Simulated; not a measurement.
## Frequency calculation, with input and output: CBrClF₂

- system: CBrClF₂
- method: B3LYP/6-31G*, RKS

The geometry was optimised with B3LYP/6-31G*. Figures and captions count atoms from 1; the log counts them from 0 in places.

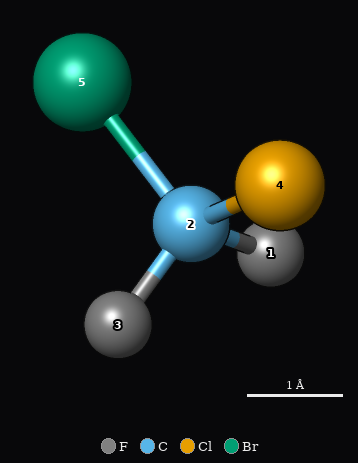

*The structure as given in the input (ball-and-stick view, seen at a tilt; atoms are numbered from 1 in the order of the input).*

Bond lengths as drawn: Br–C 1.97 Å, C–Cl 1.78 Å and C–F 1.33 Å.

## Input
```yaml
crystal:
  periodic: [false, false, false]
  atoms:
    - {symbol: F, position_ang: [-1.118572, 0.027354, 0.817297]}
    - {symbol: C, position_ang: [-0.020782, -0.089775, 0.071255]}
    - {symbol: F, position_ang: [0.831675, -0.903114, 0.693540]}
    - {symbol: Cl, position_ang: [-0.455229, -0.789901, -1.511149]}
    - {symbol: Br, position_ang: [0.812808, 1.681835, -0.112344]}
basis:
  gaussian: {orbitals: "6-31G*"}
hamiltonian: {xc: {name: B3LYP}}
phonons: {temperatures: {t_min: 298.15, t_max: 298.15, t_step: 1}}
```

Command:
```bash
dft run run.yaml --threads 1 --pin off --max-ram 3480MiB --events-out events.jsonl --progress --plain --runs-dir runs
```

## What the program printed
```
Functional definition: B3LYP
  name "B3LYP"
  parameter a0 = 0.2
  parameter ax = 0.72
  parameter ac = 0.81
  exchange = (1 - a0 - ax)*slater_x + ax*b88_x + a0*exact_x
  correlation = (1 - ac)*vwn_rpa_c + ac*lyp_c
973 factors; integrals over basis functions are off by at most 1.8e-4 eV
mean field evaluation 1: about -89029.5544 eV, gradient 3.4e1 eV
mean field evaluation 2: about -89026.0768 eV, gradient 5.8e1 eV
mean field evaluation 4: about -89031.3765 eV, gradient 1.7e0 eV
mean field evaluation 8: about -89031.3990 eV, gradient 8.6e-2 eV
mean field evaluation 16: about -89031.3990 eV, gradient 4.3e-5 eV
mean field -89031.39904862 eV, -3271.8435673869 hartree, gradient 4.3e-5 eV, S^2 0.000000; 0 other end points of the search recorded, 0 dependent functions left out
the calculation of the forces begins
reference -89031.39923160 eV, -3271.8435741114 hartree; 38, 38 occupied and 61, 61 virtual orbitals, 973 factors
these checks for a lower state are left out or cut short: stability, starts, cluster_reference, orbital_swaps, neighbouring_geometries, increment
973 factors; integrals over basis functions are off by at most 1.8e-4 eV
mean field -89031.39895865 eV, -3271.8435640809 hartree, gradient 2.9e-6 eV, S^2 0.000000; 0 other end points of the search recorded, 0 dependent functions left out
[... from here on the field's lines of each further geometry are left out, up to the last ...]
the calculation of the forces begins
reference -89031.39922306 eV, -3271.8435737977 hartree; 38, 38 occupied and 61, 61 virtual orbitals, 973 factors
these checks for a lower state are left out or cut short: stability, starts, cluster_reference, orbital_swaps, neighbouring_geometries, increment
973 factors; integrals over basis functions are off by at most 1.8e-4 eV
mean field evaluation 128: about -89031.3990 eV, gradient 3.6e-5 eV
mean field -89031.39904072 eV, -3271.8435670966 hartree, gradient 1.7e-6 eV, S^2 0.000000; 0 other end points of the search recorded, 0 dependent functions left out
the calculation of the forces begins
reference -89031.39922369 eV, -3271.8435738208 hartree; 38, 38 occupied and 61, 61 virtual orbitals, 973 factors
Total energy: -89031.39923160 eV, -3271.8435741114 hartree
Atom 0 at    -1.118572     0.027354     0.817297 Å, force     0.001076    -0.000169    -0.000496 eV/Å
Atom 1 at    -0.020782    -0.089775     0.071255 Å, force    -0.000430    -0.001037     0.001018 eV/Å
Atom 2 at     0.831675    -0.903114     0.693540 Å, force    -0.000853     0.000752    -0.000374 eV/Å
Atom 3 at    -0.455229    -0.789901    -1.511149 Å, force     0.000122     0.000252     0.000032 eV/Å
Atom 4 at     0.812808     1.681835    -0.112344 Å, force     0.000085     0.000203    -0.000180 eV/Å
Dipole moment:     0.004973     0.013069    -0.019891 e Å
Vibrations: 209.49 288.76 321.44 401.37 427.48 637.27 836.05 1126.39 1216.82 cm⁻¹, zero-point energy 0.338792 eV
```

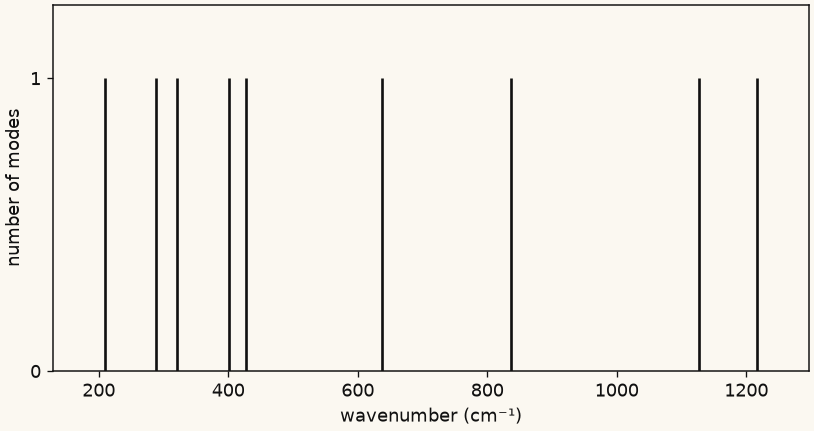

*Harmonic vibrational wavenumbers from the force constants; neighbouring modes closer than 5 cm⁻¹ are counted in one stick.*

9 modes from 209 to 1217 cm⁻¹, none imaginary.

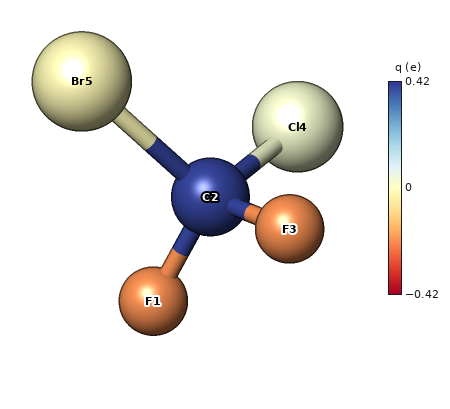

*Mulliken charges, as the colour of each atom (ball-and-stick view, seen at a tilt; atoms are numbered from 1 in the order of the input).*

By element: F −0.20, C +0.40, Cl +0.03 and Br −0.02 e.

## Summary

```json
{"quantity": "outcome", "value": "converged"}
{"quantity": "total energy", "value": "−3271.843574 hartree"}
{"quantity": "basis functions", "value": "99"}
{"quantity": "largest force", "value": "0.002 eV/Å"}
{"quantity": "zero-point energy", "value": "0.012450 hartree"}
{"quantity": "dipole moment", "value": "0.12 D"}
{"quantity": "wavenumbers, lowest and highest", "value": "209 and 1217 cm⁻¹"}
{"quantity": "hardware", "value": "1 thread of Arm Neoverse V2, 24 GiB of memory available, shared host"}
{"quantity": "wall time", "value": "56 s"}
{"quantity": "peak memory", "value": "0.22 GiB"}
```
